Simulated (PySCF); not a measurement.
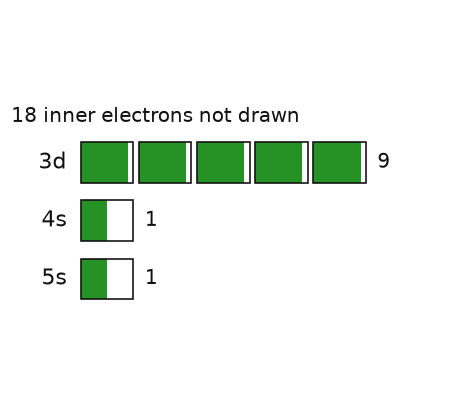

*The outer shells of the nominal configuration: a box for each of the 2l + 1 orbitals, shaded by the share of the shell that is filled, with the electron count at the right.*

Ga²⁺: atomic calculation

Ga²⁺, configuration 1s2 2s2 2p6 3s2 3p6 3d9 4s1 5s1, multiplicity 4. Computed at this level: unrestricted PBEsol, ANO-RCC-VTZP, spin-free X2C-1e, Gaussian nucleus (PySCF).

The input:
```python
from pyscf import gto, scf, dft, mp, cc
import basis_set_exchange as bse
mol = gto.M(atom="Ga 0 0 0", charge=2, spin=3, symmetry="D2h",
            basis=gto.basis.parse(bse.get_basis("ANO-RCC-VTZP", elements=["Ga"], fmt="nwchem")),
            nucmod="G")
mf = dft.UKS(mol, xc="PBEsol").sfx2c1e()
mf.irrep_nelec = {'Ag': (7, 4), 'B1g': (1, 1), 'B2g': (1, 1), 'B3g': (1, 1), 'B1u': (2, 2), 'B2u': (2, 2), 'B3u': (2, 2)}
mf.kernel()
```

The script is an equivalent of what the driver set up; the driver started from orbitals of its own, so the log can be shorter than this script's would be, and it computed the properties (radii, ⟨L²⟩, response) afterwards. It held the occupations shell by shell, which the script's counts by irreducible representation don't always enforce.

Output (extracts):
```
damping factor = 0
level_shift factor = 0
DIIS = <class 'pyscf.scf.diis.CDIIS'>
diis_start_cycle = 1
diis_space = 10
diis_damp = 0
SCF conv_tol = 1e-09
SCF conv_tol_grad = None
number electrons alpha = 16  beta = 13
XC functionals = PBEsol
    J. P. Perdew, A. Ruzsinszky, G. I. Csonka, O. A. Vydrov, G. E. Scuseria, L. A. Constantin, X. Zhou, and K. Burke.,  Phys. Rev. Lett. 100, 136406 (2008)
    J. P. Perdew, A. Ruzsinszky, G. I. Csonka, O. A. Vydrov, G. E. Scuseria, L. A. Constantin, X. Zhou, and K. Burke.,  Phys. Rev. Lett. 100, 136406 (2008)
cycle= 1 E= -1939.78644452718  delta_E= -0.00949  |g|= 0.116  |ddm|= 0.126
cycle= 2 E= -1939.78555407899  delta_E= 0.00089  |g|= 0.151  |ddm|= 0.0833
cycle= 3 E= -1939.78814533975  delta_E= -0.00259  |g|= 0.00182  |ddm|= 0.0341
cycle= 4 E= -1939.78824612333  delta_E= -0.000101  |g|= 0.00164  |ddm|= 0.0525
cycle= 5 E= -1939.78845288104  delta_E= -0.000207  |g|= 0.00146  |ddm|= 0.155
cycle= 6 E= -1939.78849140914  delta_E= -3.85e-05  |g|= 0.000534  |ddm|= 0.0603
cycle= 7 E= -1939.78850125256  delta_E= -9.84e-06  |g|= 0.000248  |ddm|= 0.0534
cycle= 8 E= -1939.78850125023  delta_E= 2.32e-09  |g|= 0.000155  |ddm|= 0.0114
cycle= 9 E= -1939.78850140865  delta_E= -1.58e-07  |g|= 3.88e-06  |ddm|= 0.00594
cycle= 10 E= -1939.78850140872  delta_E= -7e-11  |g|= 5.89e-07  |ddm|= 0.00014
converged SCF energy = -1939.78850140872  <S^2> = 3.7501416  2S+1 = 4.0000708
```

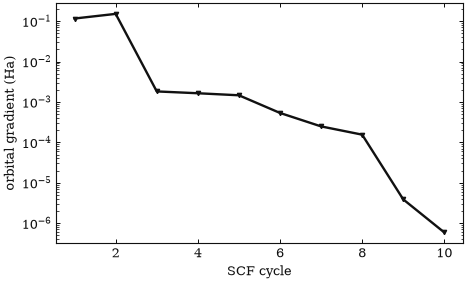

*Convergence: orbital gradient against the SCF cycle.*

The residual falls almost steadily, with no more than small rises or pauses. It goes from 0.12 to 5.9×10⁻⁷ in 10 steps.

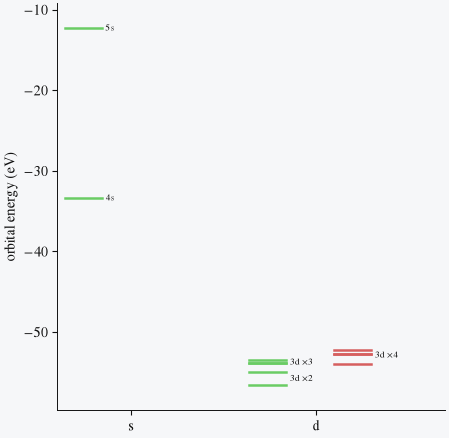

*Orbital energies of the mean field, from the top down to −56.6 eV, by angular momentum, α spin at the left of each column and β at the right; ×n counts the orbitals under one label. Empty levels that the record names by l alone aren't drawn.*

The highest filled orbital is 5s α at −12.3 eV, the lowest empty one d β at −52.9 eV.

Results in brief:

- outcome: converged
- total energy: −1939.7885 hartree
- ⟨S²⟩: 3.750
- ⟨L²⟩: 6.67
- SCF iterations: 10
- hardware: 1 CPU thread, shared host
- CPU time: 0.94 s (integrals apart)

Notes:

The driver held the occupations shell by shell, and empty p levels lie below the filled 5s. This is not the ground configuration of the species.
